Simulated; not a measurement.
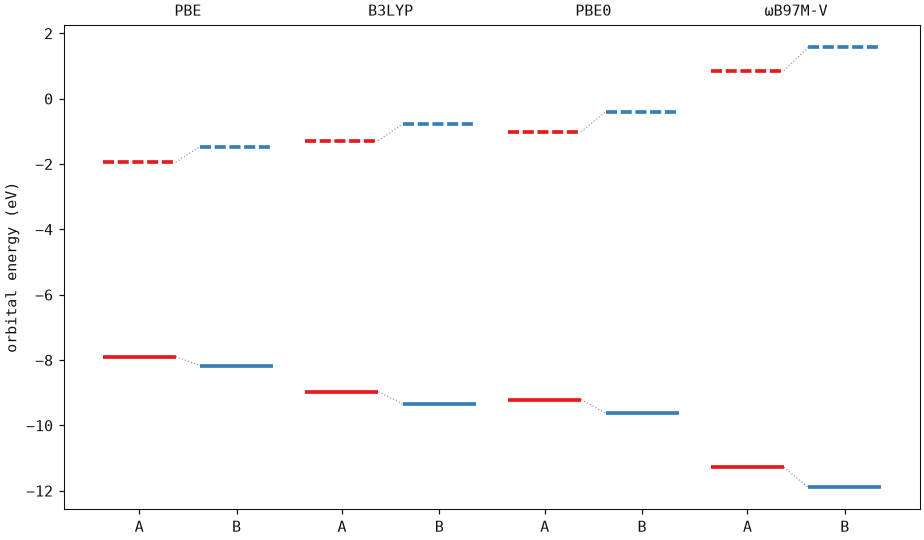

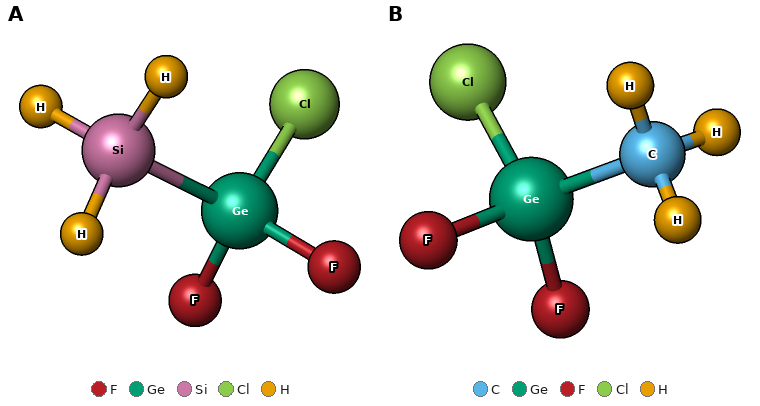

One change: A, GeSiH₃ClF₂ (SMILES [F][Ge]([F])([SiH3])[Cl]), becomes B, CH₃ClF₂Ge (SMILES [CH3][Ge]([F])([F])[Cl]). SiH₃ on Ge is replaced by CH₃. HOMO (solid) and LUMO (dashed) computed in def2-TZVPP at PBE0-D4/def2-TZVP geometries, both minima by their frequencies, gas phase. Empty levels above zero depend strongly on the basis.

> What does the change do to HOMO and LUMO?

PBE: the HOMO falls by 0.27 eV, the LUMO rises by 0.48 eV, and the separation goes from 5.95 to 6.70 eV. B3LYP: the HOMO falls by 0.38 eV, the LUMO rises by 0.52 eV, and the separation goes from 7.68 to 8.58 eV. PBE0: the HOMO falls by 0.42 eV, the LUMO rises by 0.61 eV, and the separation goes from 8.20 to 9.23 eV. ωB97M-V: the HOMO falls by 0.61 eV, the LUMO rises by 0.71 eV, and the separation goes from 12.14 to 13.47 eV.

> Do the functionals agree on the effect?

They agree on the direction for both levels; the HOMO shift lies between −0.61 and −0.27 eV and the LUMO shift between 0.48 and 0.71 eV, while the separations themselves differ by up to 6.8 eV between functionals.
